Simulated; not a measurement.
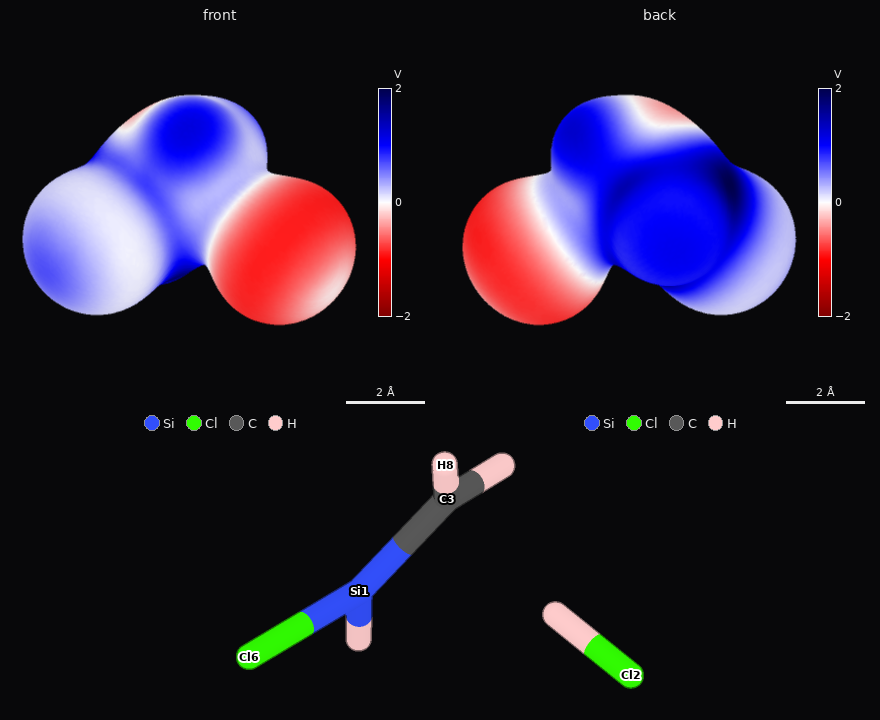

CH₃ClSi···HCl. The electrostatic potential painted on the density surface at 0.002 e/bohr³, seen from the front and from behind; red is negative and blue positive. The bare structure is drawn below in the same view.

The product side of a reaction path; geometry: PBE0-D4/def2-TZVP.

These are results of RKS PBE0-D4/def2-TZVPP, not measurements.

The calculation's input:

```
crystal:
  periodic: [false, false, false]
  atoms:
    - {symbol: Si, position_ang: [-0.552368, 0.987500, 0.457623]}
    - {symbol: Cl, position_ang: [-0.423122, -2.634590, -1.119745]}
    - {symbol: C, position_ang: [0.913072, 0.323725, -0.073637]}
    - {symbol: H, position_ang: [-0.011466, -1.466496, -0.691815]}
    - {symbol: H, position_ang: [-1.490017, 1.747730, -0.383993]}
    - {symbol: Cl, position_ang: [-1.294316, 0.713082, 2.315941]}
    - {symbol: H, position_ang: [1.263165, 0.543997, -1.076828]}
    - {symbol: H, position_ang: [1.595152, -0.214949, 0.572453]}
basis:
  gaussian: {orbitals: def2-TZVPP}
hamiltonian: {xc: pbe0, dispersion: d4}
output: {orbitals: {seedname: orbitals}}
```

Run with:

```sh
dft run in.yaml --threads 4 --pin off --events-out ev --progress --plain --max-ram 9574MiB
```

Which sites attract a positive test charge, and which a negative one?

A positive charge is drawn to the negative regions and a negative charge to the positive ones. The most negative region (about −0.9 V) lies over Cl2, the most positive (about +1.9 V) over Si1. Cl6 shows a σ-hole: about +0.7 V at the tip opposite its bond, against about +0.2 V on its flanks.

Timing: the PBE0-D4/def2-TZVPP run behind this (8 atoms in its input) took 3.2 s (wall time) on 4 threads of Intel Xeon Platinum 8375C. The host was shared, and the program was a development build.
